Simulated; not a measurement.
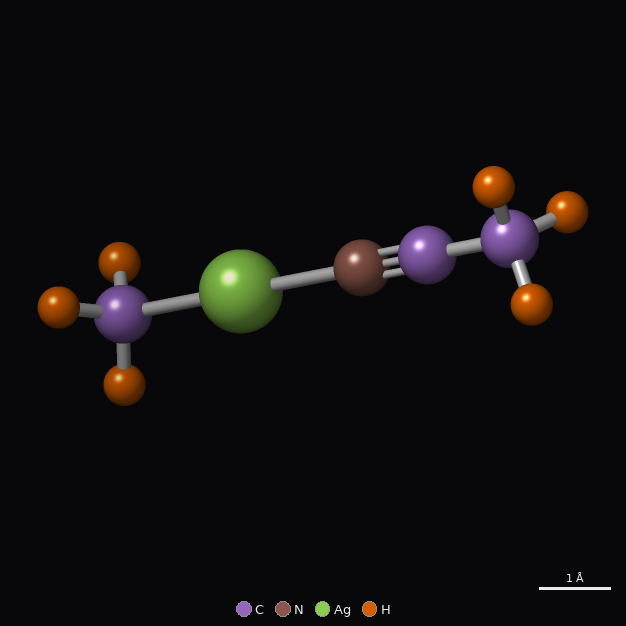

The structure as it stands in the input.

Input:

```yaml
crystal:
  periodic: [false, false, false]
  atoms:
    - {symbol: C, position_ang: [-0.066731, 1.412989, 2.939578]}
    - {symbol: C, position_ang: [-0.033101, 0.785387, 1.638866]}
    - {symbol: N, position_ang: [-0.006568, 0.287865, 0.607802]}
    - {symbol: Ag, position_ang: [0.039606, -0.633582, -1.300507]}
    - {symbol: C, position_ang: [0.083498, -1.532445, -3.161543]}
    - {symbol: H, position_ang: [0.915927, 1.822482, 3.178309]}
    - {symbol: H, position_ang: [-0.800547, 2.220338, 2.941747]}
    - {symbol: H, position_ang: [-0.341555, 0.678162, 3.697736]}
    - {symbol: H, position_ang: [0.405291, -2.573571, -3.077507]}
    - {symbol: H, position_ang: [0.778150, -1.009833, -3.824029]}
    - {symbol: H, position_ang: [-0.908570, -1.514692, -3.619853]}
basis:
  gaussian: {orbitals: def2-SVP}
hamiltonian: {xc: {name: r2SCAN}}
md: {timestep: 1 fs, n_steps: 50, ensemble: nve, temperature: 1500, initial_velocities: maxwell_boltzmann, seed: 787}
```

Command:

```sh
dft run in.yaml --threads 4 --pin off --events-out ev --progress --plain --max-ram 10444MiB
```

What the program printed (its end):

```
mean field -8691.38432912 eV, -319.4024828631 hartree, gradient 1.4e-5 eV, S^2 0.000000; 1 other end points of the search recorded, 0 dependent functions left out
the calculation of the forces begins
reference -8691.38434727 eV, -319.4024835302 hartree; 25, 25 occupied and 92, 92 virtual orbitals, 1276 factors
md step    50: t =    50.00 fs  T =   742.1 K  F+E_penalty+E_count = -8691.38432912 eV  E_kin = 0.863296 eV  conserved = -8690.52103272 eV  (32 SCF iters)
Total energy: -8691.38434727 eV, -319.4024835302 hartree
Atom 0 at     0.016168     1.108452     2.979900 Å, force    -0.221997    -0.568574    -0.129549 eV/Å
Atom 1 at    -0.159608     0.886783     1.535517 Å, force     0.044801    -0.719035    -1.608222 eV/Å
Atom 2 at    -0.168483     0.642402     0.379597 Å, force     0.054117     0.434571     2.550238 eV/Å
Atom 3 at     0.077332    -0.625269    -1.276732 Å, force    -0.177201     0.164979    -0.673695 eV/Å
Atom 4 at    -0.014768    -1.680614    -3.106440 Å, force    -1.022540    -0.484953     2.071535 eV/Å
Atom 5 at     0.185396     2.270119     3.035755 Å, force     0.124677    -2.159897     0.681249 eV/Å
Atom 6 at    -0.962311     0.773790     3.546105 Å, force     1.800019     0.771940    -0.924374 eV/Å
Atom 7 at     0.899907     0.334772     3.253162 Å, force    -1.665582     2.218728    -0.120522 eV/Å
Atom 8 at    -0.913386    -2.370319    -2.802129 Å, force     1.561300     1.009303    -1.217017 eV/Å
Atom 9 at     0.957578    -2.180579    -3.231997 Å, force    -0.335601    -0.157775    -0.341522 eV/Å
Atom 10 at    -0.215202    -0.834977    -3.783187 Å, force    -0.161992    -0.509289    -0.288120 eV/Å
Dipole moment:    -0.013298     0.647253     1.605045 e Å
```

The calculation finished and met its thresholds.

Cost: the run behind this (11 atoms in its input) took 1.8 min (wall time) on 4 threads of Arm Neoverse V2. The host was shared, and the program was a development build.
